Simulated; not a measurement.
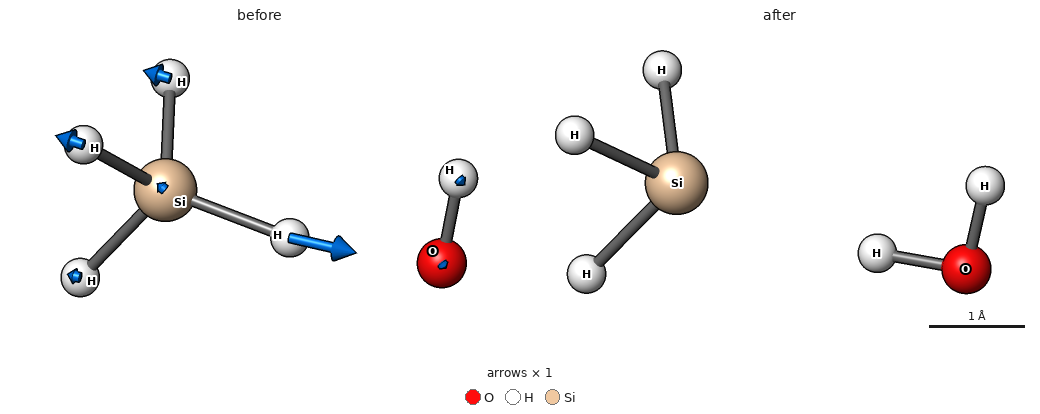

The structure of SiH₅O (charge −1) (coarse preliminary run) before (left) and after (right) a relaxation, at one scale. The blue arrows give the displacements, at their true length.

Style: ball-and-stick. Shown at a tilt.

These are results of RKS PBE-D4/def2-SVPD, not measurements. (force threshold 0.03 eV/Å; at most 250 steps)

### Summarise the run.

The optimiser took 9 steps. The atom that moves furthest after the best rigid fit is an H atom (0.78 Å). By element the largest moves are H 0.78 Å, Si 0.12 Å, O 0.08 Å. Among the contacts that change: H–Si 1.468 → 2.352 Å, H–O 1.754 → 1.021 Å, H–Si 1.483 → 1.553 Å. New bonds form: H–O (1.75 → 1.02 Å). Bonds break: H–Si (1.47 → 2.35 Å). Bond angles that change, for instance: H–Si–H 102.7° → 95.5°, H–Si–H 102.6° → 95.6°, H–Si–H 102.4° → 95.6°.

Time and hardware: the run behind this (7 atoms in its input) took 31 s (wall time) on 2 threads (processor not recorded). The program was a development build.
